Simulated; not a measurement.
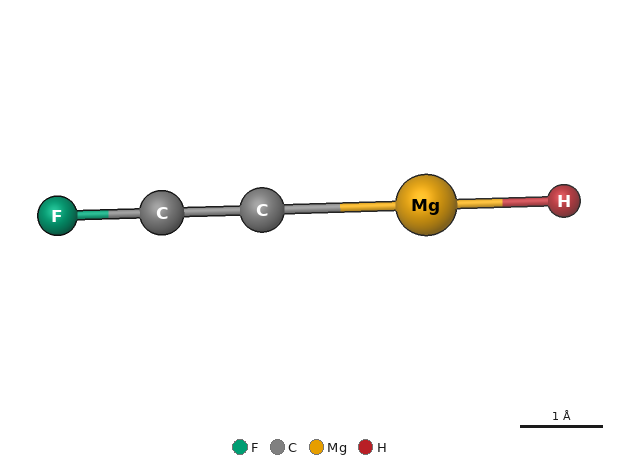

Distant atoms are faded towards the background colour. The computed structure is the end point of a PBE-D4/def2-SVP optimisation. No frequency run is at hand to confirm it as a minimum. Masses are those of the most abundant isotopes; constants are for the rigid equilibrium geometry.

What kind of rotor is it, and what are its rotational constants in GHz?

Answer. A linear rotor (C∞v) with B = 2.02 GHz.

Time and hardware: the calculation behind this (5 atoms in its input) took 15 s of wall time on 2 threads of Arm Neoverse V1. The host was shared with other jobs. The program was a development build.
